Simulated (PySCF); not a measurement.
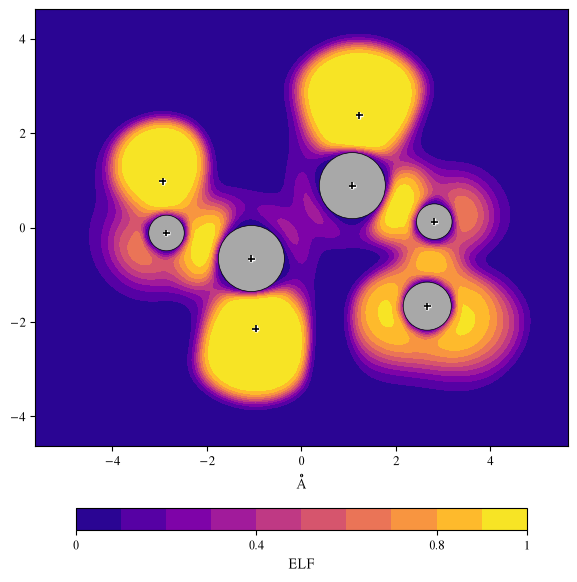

The electron localisation function on a plane through atoms (crosses mark nuclei in the plane; grey discs cover the cores).

These are results of PBE0/pcSseg-1, SCF density, gas phase, non-relativistic (PySCF 2.14.0), not measurements.

Candidates:
A. C₃H₇FO₂Si (SMILES O=C(CCF)O[SiH3])
B. C₄H₁₁ClSi₂
C. C₅H₁₄AlP (SMILES C[P+](C)([AlH3-])C1CC1)

### Which system is this?

Candidate B: C₄H₁₁ClSi₂ on the plane of atoms Si4, C5 and Cl6, which holds C, Si, Cl and H. C–Cl (1.80 Å): the ELF peaks at about 0.90 between the atoms; localised, covalent bonding. C–Si (1.88 Å): the ELF peaks at about 0.95 between the atoms (localised, covalent bonding).

Time and hardware: 3 timed runs behind this (PBE0/pcSseg-1 NMR shielding; inputs of 14 to 21 atoms) took 24 to 44 s of wall time each, on one thread of Arm Neoverse V1 or Arm Neoverse V2. The hosts were shared, so the times are rough.
